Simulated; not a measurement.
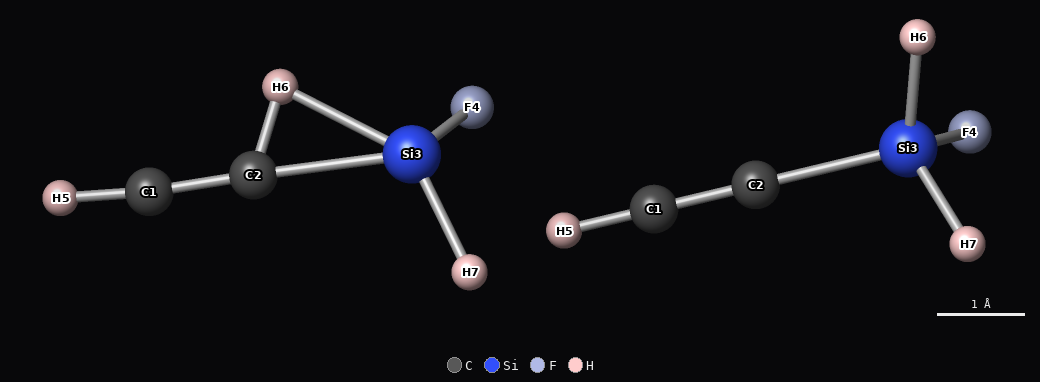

Two geometries of C2H3FSi, drawn at one scale. One is the start of a relaxation, the other its converged end. The picture is a ball-and-stick view, seen at a tilt.

Theory: RKS B3LYP-D4/def2-SVP. Set-up: no spin polarisation; force threshold 0.02 eV/Å; at most 50 steps.

Which one is relaxed?

Answer. The right one is the relaxed one. The run was meant to prepare an end point of a later path (hydrogen shift) calculation, from a guessed geometry; whether the relaxed structure still is that end point isn't judged here. After 13 geometry steps the energy has fallen by 449.0 kJ/mol. Largest force component: 3.6 eV/Å at the start, 0.0041 eV/Å at the end. The largest move after the best rigid fit is that of H6, 1.78 Å. Largest moves by element: H 1.78 Å, F 0.55 Å, Si 0.37 Å, C 0.34 Å. Among the contacts that change: C2–H6 1.090 → 2.717 Å, Si3–H6 1.782 → 1.483 Å, Si3–F4 1.563 → 1.626 Å, Si3–H7 1.545 → 1.483 Å. Bonds break: C2–H6 (1.09 → 2.72 Å). Bond angles that change, for instance: C2–Si3–H6 34.7° → 109.8°, H6–Si3–H7 143.9° → 111.8°, F4–Si3–H6 89.6° → 108.2°.

Time and hardware: the B3LYP-D4/def2-SVP relaxation behind this (7 atoms in its input) needed 38 s on one thread of Arm Neoverse V1. Launch command: `dft run input.yaml --threads 1 --pin off --max-ram 2048MiB --backend cpu --events-out ev --progress --plain --runs-dir out`. The host was shared, and the program was a development build.
